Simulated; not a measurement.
## Amorphous C: valence band and core levels

Aim: make a small model of amorphous C and see how disorder spreads its core levels and valence spectrum.

Calculated with an electronic-structure code; DFT, LDA, plane-wave PAW, scalar-relativistic; PAW set soft_1.

### Step 1. The structure

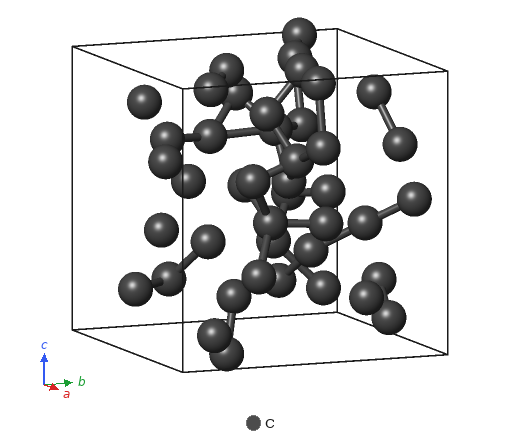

The cell as given, slightly off an axis (carbon dark grey). Bonds to atoms that aren't drawn are left out. Some periodic images of atoms are drawn too.

The cell holds 42 atoms: 42 C. Cell: a = 6.855 Å, b = 6.855 Å, c = 6.855 Å, α = 90.0°, β = 90.0°, γ = 90.0°. How the cell was made: glass; density 2.6 g/cm³; hottest run set to 3500 K; random start, relaxed, three short dynamics runs, relaxed.

### Step 2. Relaxing the atoms

Random starting positions are first pushed apart, with loose settings.

Input file input.yaml:

```yaml
crystal:
  lattice:
    - [6.8554839657, 0.0, 0.0]
    - [0.0, 6.8554839657, 0.0]
    - [0.0, 0.0, 6.8554839657]
  atoms:
    - { symbol: C, position: [0.0856491671, 0.2368105066, 0.8012744652] }
    - { symbol: C, position: [0.5821620361, 0.0941286422, 0.4331269402] }
    - { symbol: C, position: [0.4790512981, 0.1597389146, 0.7345771514] }
    - { symbol: C, position: [0.1136720199, 0.3912281905, 0.5167401826] }
    - { symbol: C, position: [0.4306280204, 0.5867985714, 0.7378377873] }
    - { symbol: C, position: [0.9562672548, 0.2842011637, 0.6485472071] }
    - { symbol: C, position: [0.6962159967, 0.292720749, 0.0014900835] }
    - { symbol: C, position: [0.9734602748, 0.298401223, 0.313986002] }
    - { symbol: C, position: [0.8917110704, 0.5851629399, 0.4713096652] }
    - { symbol: C, position: [0.7732770096, 0.0303460077, 0.7069650957] }
    - { symbol: C, position: [0.2981630907, 0.7417566801, 0.7221648081] }
    - { symbol: C, position: [0.6827989079, 0.8200757502, 0.4285729043] }
    - { symbol: C, position: [0.7587054612, 0.8784801847, 0.1023199219] }
    - { symbol: C, position: [0.8497683375, 0.3939273326, 0.4796839235] }
    - { symbol: C, position: [0.1463345698, 0.6984263449, 0.291978616] }
    - { symbol: C, position: [0.3996562211, 0.6129094919, 0.1966392398] }
    - { symbol: C, position: [0.5669778745, 0.9210796773, 0.2057750482] }
    - { symbol: C, position: [0.8509011246, 0.1689873113, 0.9643577209] }
    - { symbol: C, position: [0.6236927281, 0.606883788, 0.9705587631] }
    - { symbol: C, position: [0.3692863061, 0.0848947722, 0.1935275815] }
    - { symbol: C, position: [0.2138669907, 0.8586419322, 0.1267549797] }
    - { symbol: C, position: [0.2967577684, 0.4928469789, 0.8494604112] }
    - { symbol: C, position: [0.9652314208, 0.7081447707, 0.2136872194] }
    - { symbol: C, position: [0.6798841672, 0.3682818351, 0.5897002868] }
    - { symbol: C, position: [0.392970444, 0.3488515772, 0.3480197354] }
    - { symbol: C, position: [0.921427462, 0.5629220649, 0.7439102074] }
    - { symbol: C, position: [0.9471406632, 0.8421153871, 0.7440063436] }
    - { symbol: C, position: [0.6653466802, 0.3328566878, 0.1972187683] }
    - { symbol: C, position: [0.1739113494, 0.7678302622, 0.9376310347] }
    - { symbol: C, position: [0.8727650626, 0.564917845, 0.9648155496] }
    - { symbol: C, position: [0.6861509613, 0.5609786443, 0.6637430302] }
    - { symbol: C, position: [0.5624684694, 0.666376925, 0.3239121955] }
    - { symbol: C, position: [0.390948789, 0.3565715039, 0.7189069302] }
    - { symbol: C, position: [0.9624443813, 0.1356776064, 0.1153775127] }
    - { symbol: C, position: [0.0122625678, 0.810896425, 0.4341795995] }
    - { symbol: C, position: [0.0121528821, 0.8521464209, 0.9886481576] }
    - { symbol: C, position: [0.2364670108, 0.2660980474, 0.1983722051] }
    - { symbol: C, position: [0.6001924578, 0.4851084053, 0.8205761224] }
    - { symbol: C, position: [0.2097043096, 0.8779358314, 0.4639515154] }
    - { symbol: C, position: [0.8078668119, 0.8020806151, 0.910750228] }
    - { symbol: C, position: [0.4988134503, 0.6096040624, 0.5610307473] }
    - { symbol: C, position: [0.7949614442, 0.959165971, 0.5202406949] }
kpoints:
  mp_grid: { grid: [1, 1, 1] }
scf:
  occupations: { method: fermi_dirac, width: 0.1 }
  n_extra_bands: 27
hamiltonian:
  xc: lda
  pseudopotentials: { kind: paw, paw: { folder: soft_1 }, xc_functional: pbe }
output:
  forces: true
basis:
  ecutwfc: 320
relax:
  f_tol: 0.2
  max_steps: 25
```

Started as:

```console
dft run input.yaml --threads 8 --pin off --max-ram 23552MiB --backend cpu --events-out ev --progress --plain --runs-dir out
```

Numbers of over 12 decimals in the logs are rounded to 6 here.

The program printed:

```text
Warning: basis.ecutwfc = 320 eV is below the records' recommended 420 eV, and the density's cutoff is lower with it unless basis.ecutrho_ratio is high enough to keep the records' density cutoff: compare with a run at a higher cutoff
scf.n_extra_bands = 27 over 84 filled bands (N_el = 168.0): the run solves 111 bands
Engine: dft, aarch64-unknown-linux-gnu
Pseudopotentials: kind: paw
Pseudopotential: C, paw, valence charge 4, recommended cutoff 420 eV (normal), soft_1/C.paw
Functional definition: SPW92
  exchange = slater_x
  correlation = pw_c
Crystal: 42 atoms, lattice volume = 322.192 Å³
Basis set: ecut = 320 eV, 4139 PW (Γ)
Bands: 111, of which v1, the nominal top of the filled ones, is band 84 counted from 1 (83 counted from 0)
Symmetry: 1 space group operations
Space group: P1 (ITA 1), of the structure as read, at distance tolerance 6.9e-5 Å
k-points: 1
Non-local potential: C, projectors of the file, l = 0: 2, l = 1: 2, l = 2: 1
PAW form: soft (Blöchl's): semilocal exchange-correlation on the pseudo side does not see the compensation charge
PAW frozen core: C, regenerated for the run's functional, and the local potential with it (the file was generated under x = pbe(κ = 0.804, μ = 0.219515), c = pbe(β = 0.066725))
PAW one-centre angular grid: C, 110 points (default); XC on 64 Gauss nodes
Initial density: superposition of atomic densities (chi_scale 0.1, normalization cell)
Initial wavefunctions: pseudopotential atomic-orbital guess
Functional: x = slater, c = lda
SCF iter   1: F=—  HF=-10082.995417 eV  |F-HF|=—  |Δ(HF+E_count)|=         —  Δρ=1.07e-1  dr2=4.13e1  ethr=3.10e-3  ⟨swp⟩=5.0  Hψ=452  notcnv=0  defer=2
preconditioner: auto → Resta (q_TF=auto, 2.448 Å⁻¹)  ε∞=7.1  [insulator: Δε(μ)=0.264 eV  Ē_g=10.848 eV  σ=0.100 eV  W_gap=0.58  n_scr=80 (ndim 8)  ℏωp=26.8 eV  f_vac=0.000  D(μ)=10.09/eV (n_scr^D=80)  ε∞_Penn≈7.1]
SCF iter   2: F=—  HF=-10075.299592 eV  |F-HF|=—  |Δ(HF+E_count)|=    7.70e0  Δρ=5.49e-2  dr2=1.00e1  ethr=3.10e-3  ⟨swp⟩=2.0  Hψ=237  notcnv=0  defer=2
SCF iter   3: F=—  HF=-10072.389510 eV  |F-HF|=—  |Δ(HF+E_count)|=    2.91e0  Δρ=6.24e-3  dr2=1.25e-1  ethr=3.10e-3  ⟨swp⟩=2.0  Hψ=218  notcnv=0  defer=2
SCF iter   4: F=—  HF=-10072.363681 eV  |F-HF|=—  |Δ(HF+E_count)|=   2.58e-2  Δρ=1.86e-3  dr2=1.44e-2  ethr=7.45e-5  ⟨swp⟩=2.0  Hψ=145  notcnv=0  defer=2
SCF iter   5: F=—  HF=-10072.362091 eV  |F-HF|=—  |Δ(HF+E_count)|=   1.59e-3  Δρ=5.34e-4  dr2=1.24e-3  ethr=8.60e-6  ⟨swp⟩=2.0  Hψ=179  notcnv=0  defer=2
SCF iter   6: F=—  HF=-10072.362067 eV  |F-HF|=—  |Δ(HF+E_count)|=   2.48e-5  Δρ=1.59e-4  dr2=1.23e-4  ethr=7.41e-7  ⟨swp⟩=3.0  Hψ=230  notcnv=0  defer=2
SCF iter   7: F=-10072.362057 eV  HF=-10072.362065 eV  |F-HF|=7.91e-6  |Δ(HF+E_count)|=   1.55e-6  Δρ=5.69e-5  dr2=1.54e-5  ethr=5.95e-8  ⟨swp⟩=2.0  Hψ=349  notcnv=0
[...]
relax step   5: F+E_penalty+E_count = -10123.58987357 eV  Δ(F+E_penalty+E_count) = -9.700e0 eV  max|allowed force component| = 3.560e0 eV/Å  Δτ_max = 0.1955 Å  (6 SCF iters, dr2 threshold 1.00e-4 eV, accepted)
relax step  10: F+E_penalty+E_count = -10146.81735859 eV  Δ(F+E_penalty+E_count) = -2.616e0 eV  max|allowed force component| = 3.091e0 eV/Å  Δτ_max = 0.1969 Å  (7 SCF iters, dr2 threshold 1.00e-4 eV, accepted)
relax step  15: F+E_penalty+E_count = -10153.49705241 eV  Δ(F+E_penalty+E_count) = -5.392e-1 eV  max|allowed force component| = 1.140e0 eV/Å  Δτ_max = 0.1962 Å  (6 SCF iters, dr2 threshold 1.00e-4 eV, accepted)
relax step  20: F+E_penalty+E_count = -10157.54611138 eV  Δ(F+E_penalty+E_count) = -4.257e-1 eV  max|allowed force component| = 1.314e0 eV/Å  Δτ_max = 0.1207 Å  (6 SCF iters, dr2 threshold 1.00e-4 eV, accepted)
relax step  25: F+E_penalty+E_count = -10158.12825951 eV  Δ(F+E_penalty+E_count) = -9.692e-2 eV  max|allowed force component| = 7.828e-1 eV/Å  Δτ_max = 0.1004 Å  (9 SCF iters, accepted)
Step failed. What follows is not a result of the run: it is the report of the last solve that finished, which converged after 9 SCF iterations.
Free energy (F): -10158.128260 eV
Harris-Foulkes:  -10158.128260 eV  (|F-HF|=2.29e-8)
Internal energy: -10158.046037 eV  (E = F + TS)
E sigma→0 (E₀):  -10158.087148 eV
Entropy (-TS):   -0.082223 eV (-1.958 meV/atom)
Fermi energy:    8.590176 eV
--- Per-component energies (eV) ---
  E_band       = -77.651845
  E_kinetic    = 3727.121098
  E_local      = -5692.467160  (includes V_loc(G=0)·N_el)
  E_nonlocal   = 1017.387699
  E_hartree    = 1822.777504
  E_xc         = -1959.161551
  E_vxc        = -2423.278374  (∫ρ·V_xc dr)
  E_paw        = -3879.004826  (= ΣΔE_a)
  E_vpaw       = -351.970627  (= ΣTr[D̂ρ^β])
  E_aug_tail   = 0.002684  (compensation charges beyond the density's cutoff)
  E_ewald      = -5197.340448
  E_core_change = 2.638964  (= ΣΔE_core)
  E_smearing   = -0.082223  (= −TS)
  E_closure    = 0.000000  (closes the sum)
  Σ components = -10158.128260   (vs F -10158.128260, Δ=0.00e0)
--- Forces (eV/Å), atoms counted from 1 ---
  atom   1  C      0.40893776    -0.25041770     0.05528965
  atom   2  C      0.02939196    -0.01502029    -0.11990036
  atom   3  C     -0.05260101    -0.09820695     0.00446873
  atom   4  C      0.05529775     0.19771314     0.08086728
  atom   5  C     -0.50078445     0.10180815    -0.28519750
  atom   6  C     -0.36914890    -0.03754653    -0.10577832
  atom   7  C      0.01832048    -0.11863995    -0.02399620
  atom   8  C      0.53962521    -0.06766151    -0.32772561
[...]
atom  39  C     -0.02962122    -0.18508816     0.17831097
  atom  40  C     -0.02758052     0.06184332    -0.25904342
  atom  41  C      0.32555544     0.05754960     0.47335397
  atom  42  C     -0.09122275     0.12590502    -0.00864339
  max |Σ_I F_I| component: 1.25e-4 eV/Å
End of that report.
Error: geometry relaxation did not converge after 25 steps: max|allowed force component| = 7.83e-1 eV/Å (threshold 2.0e-1). Raise `relax.max_steps` over both its present limit and 25, loosen `relax.f_tol`, or start from a geometry closer to equilibrium. Where this run's directory can be resumed (`checkpoint.write`), a resume goes on for up to `relax.max_steps` more
```

Elapsed: 13 s, on 8 threads of Arm Neoverse V1, shared host; peak memory 0.39 GiB.

The run stopped before the relaxation met all its tests.

The program's message: “Error: geometry relaxation did not converge after 25 steps: max|allowed force component| = 7.83e-1 eV/Å (threshold 2.0e-1). Raise `relax.max_steps` over both its present limit and 25, loosen `relax.f_ …”

(Continued in part 2 of 7.)

[Logs are printed without paths, hosts, clocks, repeated set-up lines and the standing remarks that a program may print on its own settings, such as how far it seeks lower states.]

[Hosts, paths, dates, database ids (printed as entryN), source tags and the programs' standing remarks are cut or masked in the printed files.]

[Maps of the electrostatic potential energy from the program leave out the sawtooth potential of an applied field or a dipole correction, so their vacuum need not be flat; work functions include it.]
